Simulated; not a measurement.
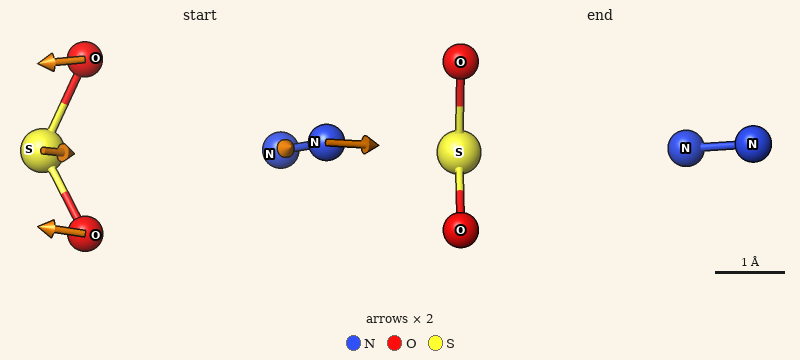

The structure of N₂SO₂ before (left) and after (right) a relaxation, at one scale. The orange arrows give the displacements, magnified 2 times.

The picture is a ball-and-stick view, seen face on.

All numbers below come from RKS PBE0-D4/def2-TZVP.

The input:
```yaml
crystal:
  periodic: [false, false, false]
  atoms:
    - {symbol: N, position_ang: [0.322149, 0.364573, -2.370280]}
    - {symbol: N, position_ang: [-0.475768, 0.055525, -1.660595]}
    - {symbol: O, position_ang: [0.527587, -1.296331, 0.989440]}
    - {symbol: S, position_ang: [-0.195630, -0.261169, 1.766922]}
    - {symbol: O, position_ang: [-0.178338, 1.137503, 1.274513]}
basis:
  gaussian: {orbitals: def2-TZVP}
hamiltonian: {xc: pbe0, dispersion: d4}
relax: {f_tol: 0.005, max_steps: 200}
```

Run as
```bash
dft run in.yaml --threads 4 --pin off --events-out ev --progress --plain --max-ram 9574MiB
```

**What changed between the two?**

N1 moves most after the best rigid fit: 0.43 Å. Largest moves by element: N 0.43 Å, O 0.37 Å, S 0.31 Å. Near-neighbour distances that change, for instance: O3–S4 1.483 → 1.431 Å, N1–N2 1.112 → 1.089 Å. The energy falls by 5.00 kcal/mol in 24 accepted moves (28 points after the start). Largest force component: 2.9 eV/Å at the start, 0.003 eV/Å at the end. The line search rejected the trial steps at points 11, 13, 16, 19 of the run, counted from 0.

Limits of the set-up: the start holds two separate molecules, 3.1 Å apart at their closest, whose relative position is a soft coordinate.

Run time: the PBE0-D4/def2-TZVP relaxation behind this (5 atoms in its input) took 32 s on 4 threads of Intel Xeon Platinum 8375C. The host was shared, so the time is rough. The program was a development build.
